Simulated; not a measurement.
# Electron bands of tetragonal AgI monolayer in an electric field

Tetragonal AgI monolayer, a = 4.326 Å in the plane. A PBE calculation by the program (a plane-wave cutoff of 420 eV and 10 × 10 × 1 k-points). The field stands at right angles to the layer. Each panel has its zero at its own valence-band top.

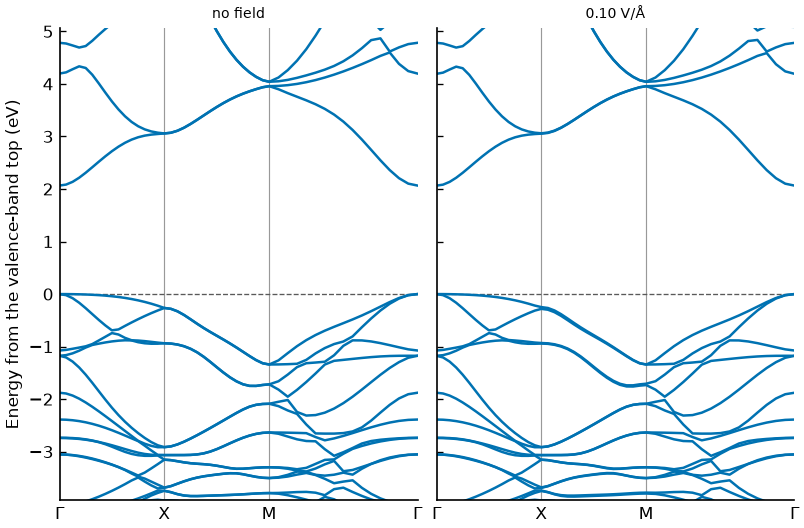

```
   field  gap on the path (eV)  smallest vertical gap (eV)  valence top  conduction bottom
no field                  2.07                        2.07            Γ                  Γ
0.10 V/Å                  2.06                        2.06            Γ                  Γ
```

The gap on this path changes by less than 0.01 eV. Gaps from PBE tend to fall short of measured ones, often by a third or more. Spin–orbit coupling is left out.

Run times and hardware (PBE-D3(BJ), AgI, 4 atoms, k-mesh 10×10×1, cutoff 420 eV), all on 2 threads of Arm Neoverse V2, shared host:

| run | wall time |
| --- | --- |
| SCF, bands and DOS | 40 s |
| SCF and bands | 37 s |
